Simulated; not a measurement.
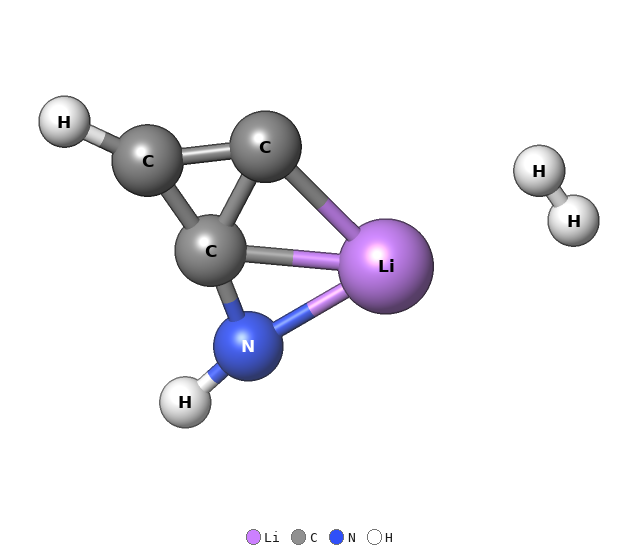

The geometry was computed by an optimisation with PBE0-D4/def2-TZVP. No frequency run is at hand to confirm it as a minimum. Properties computed with RKS PBE0-D4/def2-TZVPP.

Computed properties:

The species is C₃H₄LiN.
- HOMO energy (Kohn–Sham orbital): −5.83 eV
- LUMO energy (Kohn–Sham orbital): −0.05 eV
- HOMO–LUMO gap: 5.78 eV
- dispersion correction: −11.8 kJ/mol

The PBE0-D4/def2-TZVPP run behind this (9 atoms in its input) took 2.6 s on 2 threads of Arm Neoverse V2. The host was shared, and the program was a development build.
